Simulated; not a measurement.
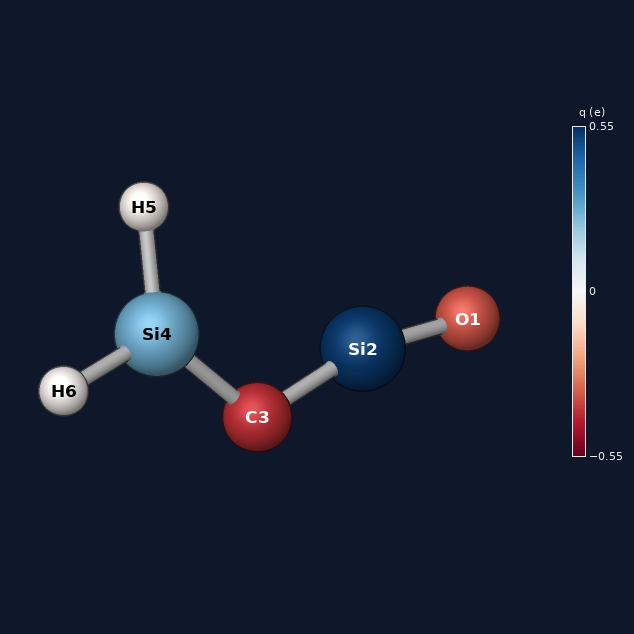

Atoms are coloured by their Mulliken charges. The geometry was computed by an optimisation with PBE-D4/def2-SVP. No frequency run is at hand to confirm it as a minimum. Properties computed with RKS PBE-D4/def2-SVP.

### Which atom carries the highest charge (most positive or least negative)?

Si2 (0.53 e).

### And the lowest?

C3 (−0.40 e).

List the Mulliken charges.

```json
{"atom": "O1", "value (e)": "−0.35"}
{"atom": "Si2", "value (e)": "0.53"}
{"atom": "C3", "value (e)": "−0.40"}
{"atom": "Si4", "value (e)": "0.26"}
{"atom": "H5", "value (e)": "−0.03"}
{"atom": "H6", "value (e)": "−0.02"}
```

Mulliken values depend strongly on the basis set and can even reverse the polarity of a bond.

Timing: the run behind this (6 atoms in its input) took 10 s (wall time) on 2 threads of Arm Neoverse V2. The host was shared, so the time is rough. The program was a development build.
